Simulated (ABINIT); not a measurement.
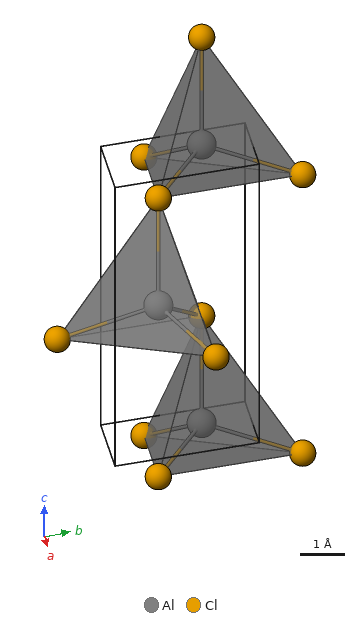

Figure 1. The structure (polyhedral view of the cell of the calculation, seen at an oblique angle; polyhedra are completed across the faces of the cell). An atom can appear more than once, as a periodic image.

# Berry calculation of AlCl

The run: berry calculation of AlCl (4 atoms in the cell). Method and program: Kohn-Sham DFT of a periodic cell, LDA-PZ, JTH PAW LDA v2.0, no spin polarisation (ABINIT 10.8.3).

The structure was made by swapping elements on the sites of another compound; it need not be a known phase.

## The input
```
# Pseudopotentials
pp_dirpath "./"
pseudos "Al.LDA_PW-JTH.xml, Cl.LDA_PW-JTH.xml"

# Structure
acell 3*1.0 Angstrom
rprim
     4.0382549100     0.0000000000     0.0000000000
    -2.0191274500     3.4972313400     0.0000000000
     0.0000000000     0.0000000000     6.5914165100
ntypat 2
znucl 13 17
natom 4
typat 1 1 2 2
xred
            1/3            2/3            0.0
            2/3            1/3            1/2
            1/3            2/3   0.3849999900
            2/3            1/3   0.8849999900

# Plane-wave basis
ecut 517.016339 eV
pawecutdg 38.0

# k points
kptopt 3
ngkpt 6 6 3
nshiftk 1
shiftk 0.0 0.0 0.0
istwfk *1

# Exchange and correlation
ixc 2

# Bands and occupations
nband 10
occopt 1

# SCF cycle
nstep 80
diemac 6.0
tolvrs 1.0e-11

# Output
iomode 3
prteig 0
prtebands 0
prtwf 0
prtden 0

# Berry phase
berryopt -1
rfdir 1 1 1
```

Machine: 1 thread of Arm Neoverse V1, 112 GiB of memory available, shared host.

Command:
```bash
abinit run.abi > log 2>&1
```

## The program's output
```
.Version 10.8.3 of ABINIT
 Symmetries : space group P6_3 m c (#186); Bravais hP (primitive hexag.)
================================================================================
 Values of the parameters that define the memory need of the present run
     intxc =       0    ionmov =       0      iscf =      17    lmnmax =       8
     lnmax =       4     mgfft =      50  mpssoang =       2    mqgrid =    3457
     natom =       4  nloc_mem =       2    nspden =       1   nspinor =       1
    nsppol =       1      nsym =      12    n1xccc =       1    ntypat =       2
    occopt =       1   xclevel =       1
       mpw =        2539          nfft =       45000          nkpt =         108
 PAW method is used; the additional fine FFT grid is defined by:
   mgfftf=        72    nfftf =    145800
================================================================================
================================================================================

--------------------------------------------------------------------------------
------------- Echo of variables that govern the present computation ------------
--------------------------------------------------------------------------------
 -outvars: echo values of preprocessed input variables --------
            acell      1.8897261259E+00  1.8897261259E+00  1.8897261259E+00 Bohr
              amu      2.69815390E+01  3.54527000E+01
         berryopt          -1
           diemac      6.00000000E+00
             ecut      1.90000000E+01 Hartree
                       outvar_i_n : Printing only first  50 k-points.
              ixc           2
                       outvar_i_n : Printing only first  50 k-points.
           kptopt           3
         kptrlatt        6    0    0      0    6    0      0    0    3
          kptrlen      3.73679160E+01
            natom           4
            nband          10
            ngfft          30      30      50
          ngfftdg          45      45      72
             nkpt         108
            nstep          80
             nsym          12
           ntypat           2
        pawecutdg      3.80000000E+01 Hartree
           prtden           0
        prtebands           0
           prteig           0
            prtwf           0
            rprim      4.0382549100E+00  0.0000000000E+00  0.0000000000E+00
                      -2.0191274500E+00  3.4972313400E+00  0.0000000000E+00
                       0.0000000000E+00  0.0000000000E+00  6.5914165100E+00
          spgroup         186
           tolvrs      1.00000000E-11
            typat      1  1  2  2
           useylm           1
                       outvars : Printing only first  50 k-points.
           xangst      3.3333333070E-09  2.3314875600E+00  0.0000000000E+00
                       2.0191274567E+00  1.1657437800E+00  3.2957082550E+00
                       3.3333333070E-09  2.3314875600E+00  2.5376952904E+00
                       2.0191274567E+00  1.1657437800E+00  5.8334035454E+00
            xcart      6.2990870366E-09  4.4058729544E+00  0.0000000000E+00
                       3.8155979064E+00  2.2029364772E+00  6.2279859928E+00
                       6.2990870366E-09  4.4058729544E+00  4.7955490899E+00
                       3.8155979064E+00  2.2029364772E+00  1.1023535083E+01
             xred      3.3333333333E-01  6.6666666667E-01  0.0000000000E+00
                       6.6666666667E-01  3.3333333333E-01  5.0000000000E-01
                       3.3333333333E-01  6.6666666667E-01  3.8499999000E-01
                       6.6666666667E-01  3.3333333333E-01  8.8499999000E-01
            znucl       13.00000   17.00000

================================================================================

 chkinp: Checking input parameters for consistency.

================================================================================
== DATASET  1 ==================================================================

--- !DatasetInfo
iteration_state: {dtset: 1, }
dimensions: {natom: 4, nkpt: 108, mband: 10, nsppol: 1, nspinor: 1, nspden: 1, mpw: 2539, }
cutoff_energies: {ecut:  19.0, pawecutdg:  38.0, }
electrons: {nelect:   2.00000000E+01, charge:   0.00000000E+00, occopt:   1.00000000E+00, tsmear:   1.00000000E-02, }
meta: {optdriver: 0, ionmov: 0, optcell: 0, iscf: 17, paral_kgb: 0, }
...

 Exchange-correlation functional for the present dataset will be:
  LDA: Perdew-Zunger-Ceperley-Alder - ixc=2
  J.P.Perdew and A.Zunger, PRB 23, 5048 (1981)

 Real(R)+Recip(G) space primitive vectors, cartesian coordinates (Bohr,Bohr^-1):
 R(1)=  7.6311958  0.0000000  0.0000000  G(1)=  0.1310411  0.0756566  0.0000000
 R(2)= -3.8155979  6.6088094  0.0000000  G(2)=  0.0000000  0.1513132  0.0000000
 R(3)=  0.0000000  0.0000000 12.4559720  G(3)=  0.0000000  0.0000000  0.0802828
 Unit cell volume ucvol=  6.2819352E+02 bohr^3
 Angles (23,13,12)=  9.00000000E+01  9.00000000E+01  1.20000000E+02 degrees

 Coarse grid specifications (used for wave-functions):

 getcut: wavevector=  0.0000  0.0000  0.0000  ngfft=  30  30  50
         ecut(hartree)=     19.000   => boxcut(ratio)=   2.00497

 Fine grid specifications (used for densities):

 getcut: wavevector=  0.0000  0.0000  0.0000  ngfft=  45  45  72
         ecut(hartree)=     38.000   => boxcut(ratio)=   2.07780

--- Pseudopotential description ------------------------------------------------
- pspini: atom type   1  psp file is ./Al.LDA_PW-JTH.xml
 Pseudopotential format is: paw10
 basis_size (lnmax)=  4 (lmn_size=  8), orbitals=   0   0   1   1
 Spheres core radius: rc_sph= 1.90363307
 Shapefunction is SIN type: shapef(r)=[sin(pi*r/rshp)/(pi*r/rshp)]**2
 Radius for shape functions =  1.60786206
 Compensation charge density is not taken into account in XC energy/potential

- pspini: atom type   2  psp file is ./Cl.LDA_PW-JTH.xml
 Pseudopotential format is: paw10
 basis_size (lnmax)=  4 (lmn_size=  8), orbitals=   0   0   1   1
 Spheres core radius: rc_sph= 1.80364889
 Shapefunction is SIN type: shapef(r)=[sin(pi*r/rshp)/(pi*r/rshp)]**2
 Radius for shape functions =  1.25423680
 Compensation charge density is not taken into account in XC energy/potential

  -1.05631029E+01                                ecore*ucvol(ha*bohr**3)
--------------------------------------------------------------------------------

  initberry: for direction 1, nkstr =   6, nstr =     18
  initberry: for direction 2, nkstr =   6, nstr =     18
  initberry: for direction 3, nkstr =   3, nstr =     36

================================================================================

--- !BeginCycle
iteration_state: {dtset: 1, }
solver: {iscf: 17, nstep: 80, nline: 4, wfoptalg: 10, }
tolerances: {tolvrs: 1.00E-11, }
...

     iter   Etot(hartree)      deltaE(h)  residm     nres2
 ETOT  1  -34.479535452491    -3.448E+01 3.623E-02 5.941E-01
 ETOT  2  -34.555386810701    -7.585E-02 7.282E-03 1.522E-01
 ETOT  3  -34.555186423599     2.004E-04 4.602E-04 2.880E-02
 ETOT  4  -34.555185587169     8.364E-07 2.271E-04 3.799E-03
 ETOT  5  -34.555184875112     7.121E-07 2.003E-05 1.747E-04
 ETOT  6  -34.555190308854    -5.434E-06 2.659E-05 2.822E-05
 ETOT  7  -34.555191634395    -1.326E-06 3.463E-06 1.011E-06
 ETOT  8  -34.555192096010    -4.616E-07 4.978E-06 2.401E-07
 ETOT  9  -34.555192264397    -1.684E-07 6.542E-07 3.228E-08
 ETOT 10  -34.555192332347    -6.795E-08 9.557E-07 2.611E-09
 ETOT 11  -34.555192361238    -2.889E-08 1.281E-07 3.688E-10
 ETOT 12  -34.555192373847    -1.261E-08 1.869E-07 6.295E-11
 ETOT 13  -34.555192379463    -5.616E-09 2.560E-08 2.317E-11
 ETOT 14  -34.555192381983    -2.520E-09 3.708E-08 3.274E-12

 At SCF step   14       nres2   =  3.27E-12 < tolvrs=  1.00E-11 =>converged.

 Computing the polarization (Berry phase) for reciprocal vector:
  0.16667  0.00000  0.00000 (in reduced coordinates)
  0.02184  0.01261  0.00000 (in cartesian coordinates - atomic units)
 Number of strings:    18
 Number of k points in string:    6

 Summary of the results
 Electronic Berry phase     4.008330561E-06
            Ionic phase    -8.881784197E-16
            Total phase     4.008330561E-06
    Remapping in [-1,1]     4.008330561E-06

           Polarization     4.216900077E-08 (a.u. of charge)/bohr^2
           Polarization     2.412689524E-06 C/m^2

 Computing the polarization (Berry phase) for reciprocal vector:
  0.00000  0.16667  0.00000 (in reduced coordinates)
  0.00000  0.02522  0.00000 (in cartesian coordinates - atomic units)
 Number of strings:    18
 Number of k points in string:    6

 Summary of the results
 Electronic Berry phase    -6.277349353E-07
            Ionic phase    -8.881784197E-16
            Total phase    -6.277349362E-07
    Remapping in [-1,1]    -6.277349362E-07

           Polarization    -6.603985025E-09 (a.u. of charge)/bohr^2
           Polarization    -3.778454599E-07 C/m^2

 Computing the polarization (Berry phase) for reciprocal vector:
  0.00000  0.00000  0.33333 (in reduced coordinates)
  0.00000  0.00000  0.02676 (in cartesian coordinates - atomic units)
 Number of strings:    36
 Number of k points in string:    3

 Summary of the results
 Electronic Berry phase     8.485972821E-01
            Ionic phase     3.899998600E-01
            Total phase     1.238597142E+00
    Remapping in [-1,1]    -7.614028579E-01

           Polarization    -1.509727885E-02 (a.u. of charge)/bohr^2
           Polarization    -8.637872811E-01 C/m^2

 Polarization in cartesian coordinates (a.u.):
 (the sum of the electronic and ionic Berry phase has been folded into [-1, 1])
     Electronic berry phase:        0.525053804E-07  -0.660398502E-08   0.168261908E-01
     ...includes PAW on-site term:  0.000000000E+00   0.000000000E+00  -0.657765112E-06
     Ionic:                        -0.539472574E-17  -0.934393905E-17   0.773301095E-02
     Total:                         0.525053804E-07  -0.660398502E-08  -0.150972788E-01

 Polarization in cartesian coordinates (C/m^2):
 (the sum of the electronic and ionic Berry phase has been folded into [-1, 1])
     Electronic berry phase:        0.300408307E-05  -0.377845459E-06   0.962706577E+00
     ...includes PAW on-site term:  0.000000000E+00   0.000000000E+00  -0.376338771E-04
     Ionic:                        -0.308657972E-15  -0.534611289E-15   0.442442414E+00
     Total:                         0.300408307E-05  -0.377845460E-06  -0.863787281E+00

 Cartesian components of stress tensor (hartree/bohr^3)
  sigma(1 1)= -4.89694506E-04  sigma(3 2)=  0.00000000E+00
  sigma(2 2)= -4.89694506E-04  sigma(3 1)=  0.00000000E+00
  sigma(3 3)= -3.54858374E-04  sigma(2 1)=  7.38386667E-13

--- !ResultsGS
iteration_state: {dtset: 1, }
comment   : Summary of ground state results
lattice_vectors:
- [  7.6311958,   0.0000000,   0.0000000, ]
- [ -3.8155979,   6.6088094,   0.0000000, ]
- [  0.0000000,   0.0000000,  12.4559720, ]
lattice_lengths: [   7.63120,    7.63120,   12.45597, ]
lattice_angles: [ 90.000,  90.000, 120.000, ] # degrees, (23, 13, 12)
lattice_volume:   6.2819352E+02
convergence: {deltae: -2.520E-09, res2:  3.274E-12, residm:  3.708E-08, diffor: null, }
etotal    :  -3.45551924E+01
entropy   :   0.00000000E+00
fermie    :   2.21985168E-01
cartesian_stress_tensor: # hartree/bohr^3
- [ -4.89694506E-04,   7.38386667E-13,   0.00000000E+00, ]
- [  7.38386667E-13,  -4.89694506E-04,   0.00000000E+00, ]
- [  0.00000000E+00,   0.00000000E+00,  -3.54858374E-04, ]
pressure_GPa:   1.3085E+01
xred      :
- [  3.3333E-01,   6.6667E-01,   0.0000E+00, Al]
- [  6.6667E-01,   3.3333E-01,   5.0000E-01, Al]
- [  3.3333E-01,   6.6667E-01,   3.8500E-01, Cl]
- [  6.6667E-01,   3.3333E-01,   8.8500E-01, Cl]
cartesian_forces: # hartree/bohr
- [ -0.00000000E+00,  -2.60756943E-27,   3.06946401E-03, ]
- [ -0.00000000E+00,  -2.60756943E-27,   3.06946401E-03, ]
- [ -1.80657709E-26,   5.47589580E-26,  -3.06946401E-03, ]
- [  1.80657709E-26,  -4.95438192E-26,  -3.06946401E-03, ]
force_length_stats: {min:   3.06946401E-03, max:   3.06946401E-03, mean:   3.06946401E-03, }
...

 Integrated electronic density in atomic spheres:
 ------------------------------------------------
 Atom  Sphere_radius  Integrated_density
    1        1.90363          0.77864077
    2        1.90363          0.77864077
    3        1.80365          4.37486548
    4        1.80365          4.37486548

================================================================================

 ----iterations are completed or convergence reached----

 Mean square residual over all n,k,spin=   34.734E-12; max=  37.077E-09
 reduced coordinates (array xred) for    4 atoms
       0.333333333333      0.666666666667      0.000000000000
       0.666666666667      0.333333333333      0.500000000000
       0.333333333333      0.666666666667      0.384999990000
       0.666666666667      0.333333333333      0.884999990000
 rms dE/dt=  2.2165E-02; max dE/dt=  4.1713E-02; dE/dt below (all hartree)
    1       0.000000000000      0.000000000000     -0.034753429555
    2       0.000000000000      0.000000000000     -0.034753429555
    3       0.000000000000     -0.000000000000      0.041712885936
    4      -0.000000000000      0.000000000000      0.041712885936

 cartesian coordinates (angstrom) at end:
    1      0.00000000333333     2.33148756000000     0.00000000000000
    2      2.01912745666667     1.16574378000000     3.29570825500000
    3      0.00000000333333     2.33148756000000     2.53769529043584
    4      2.01912745666667     1.16574378000000     5.83340354543583

 cartesian forces (hartree/bohr) at end:
    1     -0.00000000000000    -0.00000000000000     0.00306946401209
    2     -0.00000000000000    -0.00000000000000     0.00306946401209
    3     -0.00000000000000     0.00000000000000    -0.00306946401209
    4      0.00000000000000    -0.00000000000000    -0.00306946401209
 frms,max,avg= 1.7721559E-03 3.0694640E-03   0.000E+00  0.000E+00 -2.794E-04 h/b

 cartesian forces (eV/Angstrom) at end:
    1     -0.00000000000000    -0.00000000000000     0.15783818565299
    2     -0.00000000000000    -0.00000000000000     0.15783818565299
    3     -0.00000000000000     0.00000000000000    -0.15783818565299
    4      0.00000000000000    -0.00000000000000    -0.15783818565299
 frms,max,avg= 9.1127919E-02 1.5783819E-01   0.000E+00  0.000E+00 -1.437E-02 e/A
 length scales=  1.889726125908  1.889726125908  1.889726125908 bohr
              =  1.000000000000  1.000000000000  1.000000000000 angstroms
 Fermi (or HOMO) energy (hartree) =   0.22199   Average Vxc (hartree)=  -0.32850
 Eigenvalues (hartree) for nkpt= 108  k points:
 kpt#   1, nband= 10, wtk=  0.00926, kpt=  0.0000  0.0000  0.0000 (reduced coord)
  -0.46294   -0.44914   -0.09840   -0.02045   -0.02045   -0.00899   -0.00899   -0.00244
   0.08347    0.14868
 prteigrs : prtvol=0 or 1, do not print more k-points.

--- !EnergyTerms
iteration_state     : {dtset: 1, }
comment             : Components of total free energy in Hartree
kinetic             :  1.45907937659981E+01
hartree             :  6.85537920078072E+00
xc                  : -1.14443618925806E+01
Ewald energy        : -2.77267916288672E+01
psp_core            : -1.68150460340100E-02
local_psp           : -2.44815078965260E+01
PAW spherical_terms :  7.66811095380479E+00
total_energy        : -3.45551925434241E+01
total_energy_eV     : -9.40294691103356E+02
...

--- !EnergyTermsDC
iteration_state     : {dtset: 1, }
comment             : '"Double-counting" decomposition of free energy'
band_energy         : -1.65032873084223E+00
Ewald energy        : -2.77267916288672E+01
psp_core            : -1.68150460340100E-02
xc_dc               : -6.34800054528906E+00
PAW spherical_terms :  1.18674356904956E+00
total_energy_dc     : -3.45551923819829E+01
total_energy_dc_eV  : -9.40294686710318E+02
...

--- !EnergyTermsWithPAWCore
iteration_state     : {dtset: 1, }
comment             : 'Components of total free energy, including PAW core contributions'
Total energy        : -1.40419189138262E+03
Total energy DC     : -1.40419189122117E+03
Total energy (eV)   : -3.82100079198870E+04
Total energy DC (eV): -3.82100079154939E+04
...

 Cartesian components of stress tensor (hartree/bohr^3)
  sigma(1 1)= -4.89694506E-04  sigma(3 2)=  0.00000000E+00
  sigma(2 2)= -4.89694506E-04  sigma(3 1)=  0.00000000E+00
  sigma(3 3)= -3.54858374E-04  sigma(2 1)=  7.38386667E-13

-Cartesian components of stress tensor (GPa)         [Pressure=  1.3085E+01 GPa]
- sigma(1 1)= -1.44073098E+01  sigma(3 2)=  0.00000000E+00
- sigma(2 2)= -1.44073098E+01  sigma(3 1)=  0.00000000E+00
- sigma(3 3)= -1.04402938E+01  sigma(2 1)=  2.17240858E-08

== END DATASET(S) ==============================================================
================================================================================

 -outvars: echo values of variables after computation  --------
            acell      1.8897261259E+00  1.8897261259E+00  1.8897261259E+00 Bohr
           etotal     -3.4555192382E+01
            fcart     -0.0000000000E+00 -2.6075694279E-27  3.0694640121E-03
                      -0.0000000000E+00 -2.6075694279E-27  3.0694640121E-03
                      -1.8065770938E-26  5.4758958011E-26 -3.0694640121E-03
                       1.8065770938E-26 -4.9543819155E-26 -3.0694640121E-03
            rprim      4.0382549100E+00  0.0000000000E+00  0.0000000000E+00
                      -2.0191274500E+00  3.4972313400E+00  0.0000000000E+00
                       0.0000000000E+00  0.0000000000E+00  6.5914165100E+00
           strten     -4.8969450602E-04 -4.8969450573E-04 -3.5485837392E-04
                       0.0000000000E+00  0.0000000000E+00  7.3838666739E-13
           xangst      3.3333333070E-09  2.3314875600E+00  0.0000000000E+00
                       2.0191274567E+00  1.1657437800E+00  3.2957082550E+00
                       3.3333333070E-09  2.3314875600E+00  2.5376952904E+00
                       2.0191274567E+00  1.1657437800E+00  5.8334035454E+00
             xred      3.3333333333E-01  6.6666666667E-01  0.0000000000E+00
                       6.6666666667E-01  3.3333333333E-01  5.0000000000E-01
                       3.3333333333E-01  6.6666666667E-01  3.8499999000E-01
                       6.6666666667E-01  3.3333333333E-01  8.8499999000E-01
 Calculation completed.
```

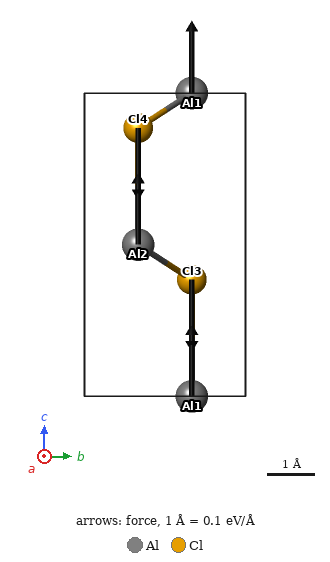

Figure 2. Forces on the atoms as black arrows (ball-and-stick view of the cell of the calculation, along the a axis; atoms are numbered from 1 in the order of the input). The largest act on Al1, Al2 (0.16 eV/Å); Cl3, Cl4 (0.16 eV/Å). The geometry is not a stationary point of this energy.

## Results in brief

- outcome: converged
- space group (tolerance 0.01 Å): P6₃mc (186)
- electrons treated: 20
- free energy: −940.2947 eV
- pressure: 13.08 GPa
- largest force (length of the vector): 0.158 eV/Å
- wall time: 99 s
- peak memory: 0.17 GiB

The cell is under a pressure of 13.1 GPa at this level, so it is not at its equilibrium volume.
